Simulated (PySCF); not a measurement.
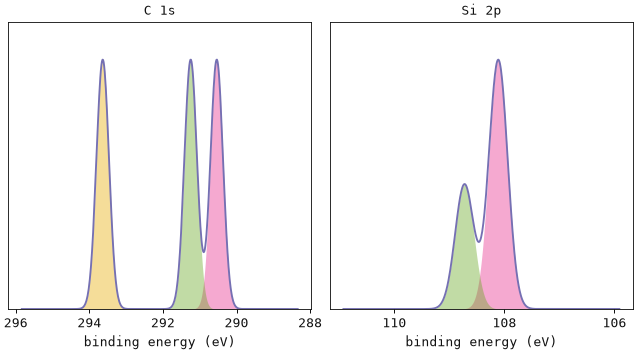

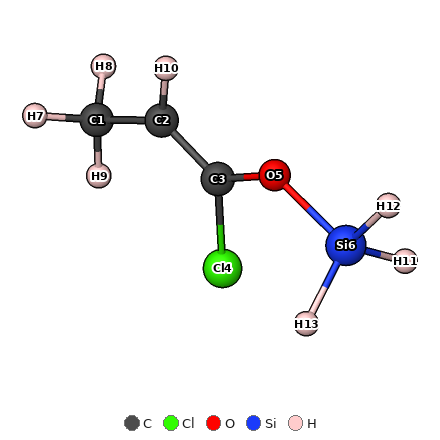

Simulated XPS of C₃H₇ClOSi, SMILES C/C=C(\Cl)O[SiH3]. Vertical core-electron binding energies by ΔSCF (SCAN, def2-TZVP on the ionised atom, pcseg-1 elsewhere, spin-free X2C; PySCF 2.14.0, at a PBE0-D3(BJ)/def2-SVP geometry (no frequency check)), gas phase, against the vacuum level. One atom of each kind was ionised; within a panel, areas follow the number of like atoms and 2j + 1 (2p levels are split by first-order spin-orbit coupling, an approximation), each panel is scaled alone, Gaussians of 0.4 eV full width. Only the regions named are shown.

Which atoms give which peak?

```tsv
level	atoms	binding energy (eV)
C 1s	C3	293.6
C 1s	C1	291.2
C 1s	C2	290.5
Si 2p1/2	Si6	108.7
Si 2p3/2	Si6	108.1
```

How large is the chemical shift across the C 1s region?

3.1 eV, from C2 at 290.5 eV to C3 at 293.6 eV.

Note: one conformer of a flexible molecule.

Timing: the PySCF run behind this (13 atoms in its input) needed 51 s of wall time on one thread of Arm Neoverse V1, with a peak memory of 0.48 GiB. The host was shared, so the time is rough.
